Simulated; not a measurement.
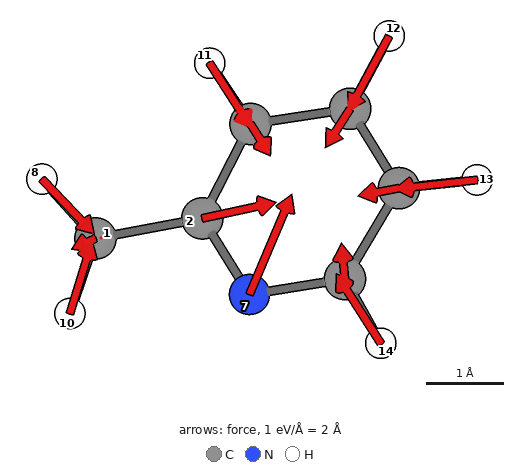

Starting geometry of C₆H₇N with the computed forces as red arrows. A ball-and-stick model, seen from a free direction.

The start comes from PBE-D4/def2-SVP.

Method: RKS PBE0-D4/def2-TZVP.

The input:
```yaml
crystal:
  periodic: [false, false, false]
  atoms:
    - {symbol: C, position_ang: [1.545683, 0.596630, 1.505095]}
    - {symbol: C, position_ang: [0.501966, 0.272042, 0.466396]}
    - {symbol: C, position_ang: [-0.057549, -1.022351, 0.373045]}
    - {symbol: C, position_ang: [-1.014028, -1.285503, -0.613452]}
    - {symbol: C, position_ang: [-1.393812, -0.247460, -1.478287]}
    - {symbol: C, position_ang: [-0.785510, 1.004388, -1.306984]}
    - {symbol: N, position_ang: [0.135325, 1.266780, -0.365932]}
    - {symbol: H, position_ang: [1.197677, 0.335264, 2.525355]}
    - {symbol: H, position_ang: [2.482847, 0.028210, 1.325270]}
    - {symbol: H, position_ang: [1.778516, 1.676228, 1.466222]}
    - {symbol: H, position_ang: [0.258786, -1.811095, 1.073406]}
    - {symbol: H, position_ang: [-1.459074, -2.288475, -0.706604]}
    - {symbol: H, position_ang: [-2.145747, -0.401061, -2.266683]}
    - {symbol: H, position_ang: [-1.058179, 1.847102, -1.968048]}
basis:
  gaussian: {orbitals: def2-TZVP}
hamiltonian: {xc: pbe0, dispersion: d4}
relax: {f_tol: 0.005, max_steps: 150}
```

Run as
```bash
dft run in.yaml --threads 2 --pin off --events-out ev --progress --plain --max-ram 22528MiB --backend cuda --devices 0, --max-vram 18GiB
```

Q: Is this structure relaxed? If not, where do the atoms go?

A: It isn't relaxed: the largest force vector, on N7, is 0.74 eV/Å. The final displacements have little in common with the starting forces (cosine between the two patterns 0.24). The atom that moves furthest after the best rigid fit is H9 (0.85 Å). Largest moves by element: H 0.85 Å, N 0.17 Å, C 0.16 Å. Among the contacts that change: C2–C3 1.413 → 1.392 Å, C3–H11 1.101 → 1.084 Å, C6–N7 1.343 → 1.326 Å, C5–C6 1.402 → 1.387 Å. Among other motions, torsion angles change about C1–C2 by about 55°. Over 37 accepted moves (53 points after the start) the energy falls by 2.13 kcal/mol. Largest force component: 0.7 eV/Å at the start, 0.0023 eV/Å at the end. The line search rejected the trial steps at points 5, 6, 9, 10, 13, 14, 17, 18 and more of the run, counted from 0. The run took about 230 s of wall time on a shared GPU.

Hardware: one NVIDIA H100 GPU, with 2 threads of AMD EPYC 7R13. The host and GPU were shared with other jobs. The program was a development build.
